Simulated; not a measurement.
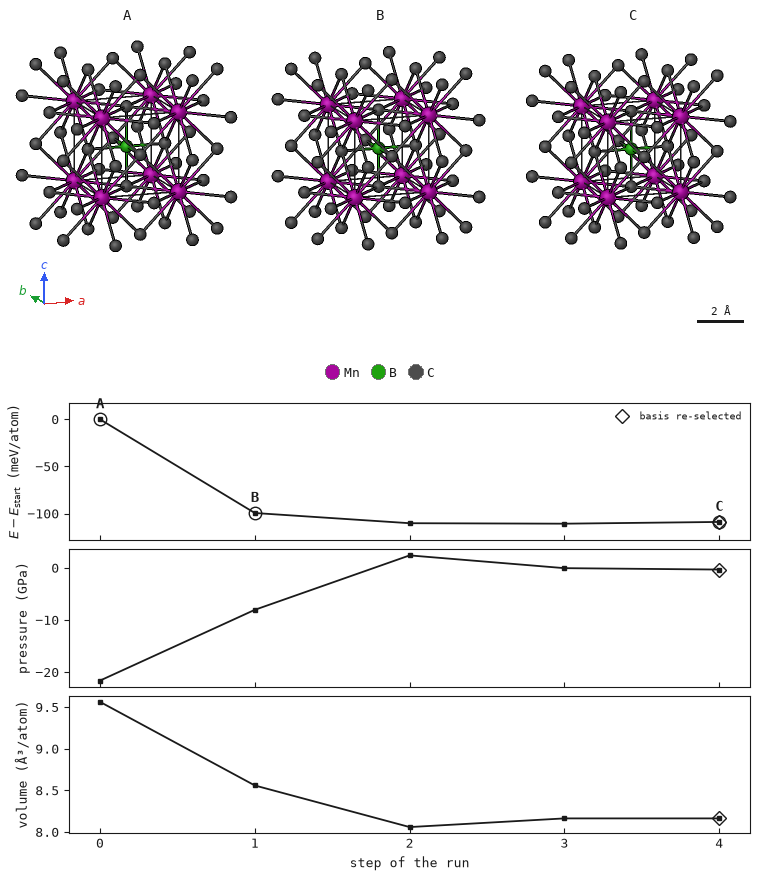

Frames of a relaxation of solid MnBC3 (a generated structure, set up in Pm-3m) (coarse preliminary run), marked on the history of the run. The picture is a ball-and-stick view of the cell of the calculation, seen slightly off an axis.

These are results of DFT PBE, scalar-relativistic, plane waves, PAW, not measurements.

Input file:
```yaml
crystal:
  lattice:
    - [3.62977858, 0.0, 0.0]
    - [0.0, 3.62977858, 0.0]
    - [0.0, 0.0, 3.62977858]
  atoms:
    - { symbol: Mn, position: [0.0, 0.0, 0.0], spin: 4.0 }
    - { symbol: B, position: [0.5, 0.5, 0.5] }
    - { symbol: C, position: [0.5, 0.5, 0.0] }
    - { symbol: C, position: [0.0, 0.5, 0.5] }
    - { symbol: C, position: [0.5, 0.0, 0.5] }
basis:
  ecutwfc: 420
kpoints:
  mp_grid: { grid: [6, 6, 6] }
hamiltonian:
  xc: pbe
scf:
  occupations: { method: gaussian, width: 0.1 }
  lower_state_search: "off"
output:
  forces: true
  stress: true
  eigenvalues: true
  populations: true
magnetization:
  spin_polarized: true
relax:
  adjacent_minimum: "off"
  f_tol: 0.04
  max_steps: 70
  cell: { stress_tol: 0.4 }
```

Command:
```bash
dft run input.yaml --threads 1 --pin off --max-ram 2560MiB --backend cpu --events-out ev --progress --plain --runs-dir out
```

What happens along the run?

Over 3 accepted moves (4 points after the start) the energy falls by 109 meV per atom. All forces vanish by symmetry, so only the cell relaxes. The pressure goes from −21.60 to −0.31 GPa. The SCF was repeated once at an unchanged geometry on a basis and grid sized afresh for the cell, which shifted the energy by 1.9 meV per atom at most. The atoms keep their places relative to the cell (all moves are under 0.005 Å). Cell: a = b = c 3.630 → 3.443 Å (−5.1 %). Volume −14.6 %. Near-neighbour distances that change, for instance: Mn1–C3 2.567 → 2.435 Å, B2–C3 1.815 → 1.722 Å. The space group stays Pm-3m (No. 221). Energy changes below include the shifts from bases selected anew. From step 0 to 1: volume −10.5 %, energy −99.3 meV per atom. From step 1 to 4: volume −4.6 %, energy −9.5 meV per atom.

| step | E − E(0), meV/atom | pressure, GPa | volume, Å³/atom | note |
| --- | --- | --- | --- | --- |
| 0 | 0.00 | -21.60 | 9.565 |  |
| 1 | -99.32 | -8.03 | 8.560 |  |
| 2 | -110.14 | 2.41 | 8.061 |  |
| 3 | -110.64 | -0.04 | 8.165 |  |
| 4 | -108.79 | -0.31 | 8.165 | same geometry, new basis |

Run time: the PBE cell relaxation behind this (5 atoms in its input) needed 22 s (wall time) on one thread of Intel Xeon at 2.7 GHz, with a peak memory of 0.37 GiB. The host was shared, so the time is rough. The program was a development build.
